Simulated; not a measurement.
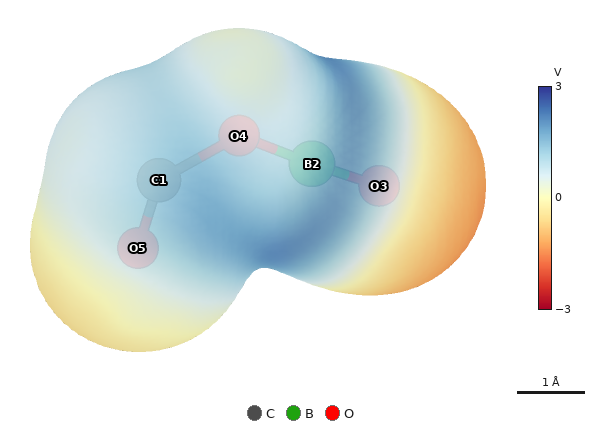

*CBO3 (SMILES O=BO[C]=O) (doublet). The molecular electrostatic potential painted on the density surface at 0.002 e/bohr³, seen at a tilt; the colour scale runs from red (negative) to blue (positive).*

Geometry: BLYP-D3(BJ)/def2-SVP.

All numbers below come from isolated molecule in a Gaussian basis; Kohn-Sham density functional theory, functional PBE0.

```xyz
5

C     1.2177    1.6152   -1.8270
B     0.9648    0.9391    0.4757
O     0.3368    0.7059    1.4920
O     1.7212    1.1828   -0.6274
O     0.0925    1.8505   -2.1308
```

Describe the electrostatic potential map.

Answer. The most negative region (about −1.5 V) lies over O3, the most positive (about +2.2 V) over B2. O3 is a likely acceptor of a hydrogen bond.

How polar is the molecule by this calculation?

Answer. Its dipole moment is 2.46 D.

Cost: the run behind this (5 atoms in its input) took 9 s (wall time) on one thread of Arm Neoverse V2. The host was shared, and the program was a development build.
